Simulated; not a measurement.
**C12H10HfN2 (HfCp2(CN)2): density, localisation and related maps**

```yaml
atoms:
  - { symbol: Hf, position_ang: [0.4096, 0.0003, 0.0020] }
  - { symbol: C, position_ang: [-1.5543, 0.1779, 1.5527] }
  - { symbol: C, position_ang: [-0.6386, 1.1938, 1.9532] }
  - { symbol: C, position_ang: [0.5320, 0.5545, 2.4694] }
  - { symbol: C, position_ang: [0.3411, -0.8536, 2.3829] }
  - { symbol: C, position_ang: [-0.9432, -1.0898, 1.7999] }
  - { symbol: H, position_ang: [-2.5567, 0.3406, 1.1386] }
  - { symbol: H, position_ang: [-0.7950, 2.2773, 1.8772] }
  - { symbol: H, position_ang: [1.4250, 1.0659, 2.8478] }
  - { symbol: H, position_ang: [1.0568, -1.6239, 2.6915] }
  - { symbol: H, position_ang: [-1.3860, -2.0740, 1.6004] }
  - { symbol: C, position_ang: [-1.3981, -0.6284, -1.5971] }
  - { symbol: C, position_ang: [-0.2075, -1.1833, -2.1486] }
  - { symbol: C, position_ang: [0.6497, -0.1042, -2.5219] }
  - { symbol: C, position_ang: [-0.0212, 1.1193, -2.2287] }
  - { symbol: C, position_ang: [-1.2813, 0.7999, -1.6414] }
  - { symbol: H, position_ang: [-2.2630, -1.1954, -1.2309] }
  - { symbol: H, position_ang: [0.0246, -2.2499, -2.2494] }
  - { symbol: H, position_ang: [1.6574, -0.2020, -2.9449] }
  - { symbol: H, position_ang: [0.3734, 2.1266, -2.4036] }
  - { symbol: H, position_ang: [-2.0410, 1.5222, -1.3172] }
  - { symbol: C, position_ang: [1.7796, 1.7669, 0.0117] }
  - { symbol: N, position_ang: [2.5128, 2.6914, 0.0270] }
  - { symbol: C, position_ang: [1.7919, -1.7568, -0.0207] }
  - { symbol: N, position_ang: [2.5318, -2.6754, -0.0502] }
```

Geometry: PBE-D4/def2-SVP; core potentials replace the inner electrons of Hf.

Theory: RKS PBE0-D4/def2-TZVP.

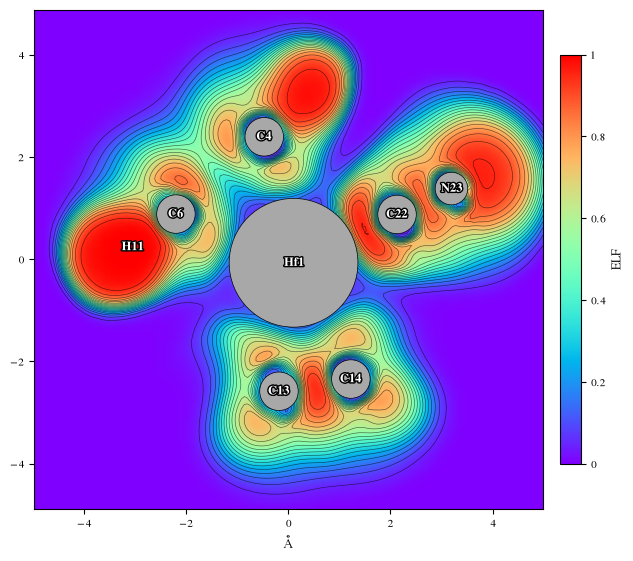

Figure 1. Electron localisation function on the plane of atoms C13, Hf1 and C22. Grey discs cover the atomic cores.

> Describe what can be read from this map.

- Atoms in the plane: Hf, C, H and N.
- C–N (1.18 Å): the ELF peaks at about 0.90 between the atoms (a short, multiple covalent bond).
- C–C (1.43 Å): the ELF peaks at about 0.95 between the atoms, as expected for localised, covalent bonding.
- C–Hf (2.24 Å): the ELF peaks at about 0.95 in the valence shell of C, 0.7 Å from its nucleus, and is about 0.35 at the midpoint.
- C–H (1.10 Å): the ELF climbs to about 1 towards the hydrogen, as it does in any bond to H; a covalent bond by its length.
- C–Hf (2.50 Å): the ELF peaks at about 0.70 in the valence shell of C, 0.8 Å from its nucleus, and is about 0.20 at the midpoint.
- The ELF also peaks beside N23, away from the bonds: lone-pair regions.

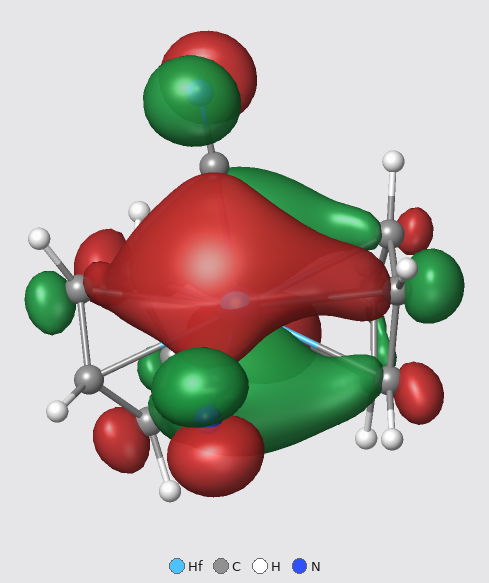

Figure 2. One frontier orbital at ±0.08 Å⁻³ᐟ² (green and red are the two phases), seen at a tilt.

> Which orbital is it: HOMO or LUMO?

The LUMO, at −2.78 eV. It lies mainly on Hf1 (about 45 %), N23 (about 10 %), N25 (about 10 %), C22 (about 5 %) and C24 (about 5 %).

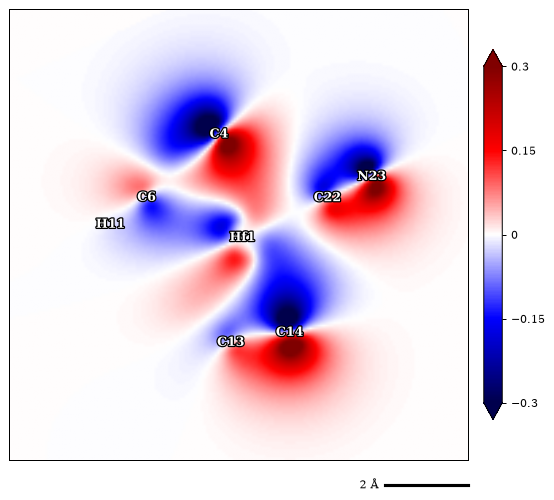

Figure 3. The HOMO on the plane of atoms C13, Hf1 and C22 (values in Å⁻³ᐟ²; the overall sign is arbitrary).

> Describe this orbital and give its energy.

By Hirshfeld shares it lies mainly on C14 (about 15 %), C4 (about 10 %), Hf1 (about 10 %), C2 (about 10 %), C5 (about 10 %) and C12 (about 5 %). Its energy is −7.78 eV.

Cost: the PBE0-D4/def2-TZVP single point behind this (25 atoms in its input) took 2.6 s on one NVIDIA H100 GPU, with 2 threads of AMD EPYC 7R13. Launch command: `dft run in.yaml --threads 2 --pin off --events-out ev --progress --plain --max-ram 22528MiB --backend cuda --devices 0, --max-vram 18GiB`. The host and GPU were shared, so the time is rough. The program was a development build.
